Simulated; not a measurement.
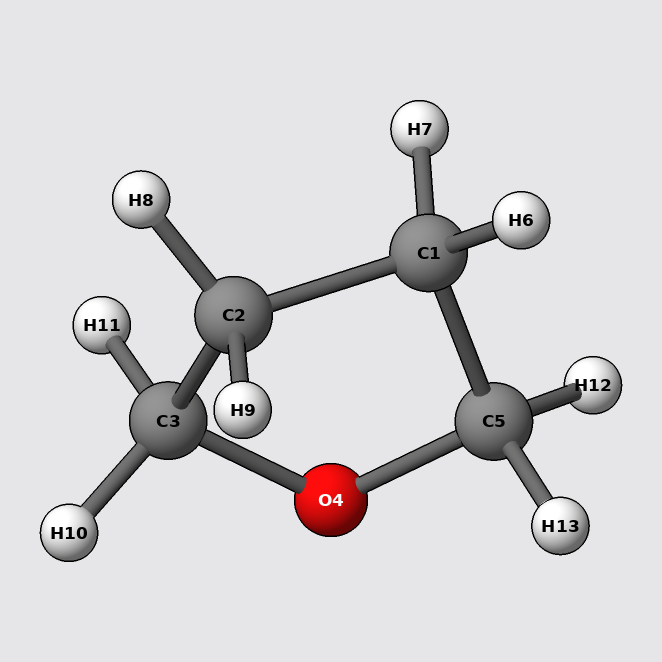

The questions are on Mulliken charges. The computed structure is the end point of a PBE0-D4/def2-TZVP optimisation. No frequency run is at hand to confirm it as a minimum. Properties computed with RKS PBE0-D4/def2-TZVP.

List the Mulliken charges.

```
atom  value (e)
  C1      −0.21
  C2      −0.21
  C3      −0.03
  O4      −0.29
  C5      −0.03
  H6       0.11
  H7       0.10
  H8       0.11
  H9       0.10
 H10       0.10
 H11       0.08
 H12       0.10
 H13       0.08
```

Mulliken values depend strongly on the basis set and can even reverse the polarity of a bond.

Time and hardware: the PBE0-D4/def2-TZVP relaxation behind this (13 atoms in its input) took 79 s on 4 threads of AMD EPYC 7R13. The host was shared, and the program was a development build.
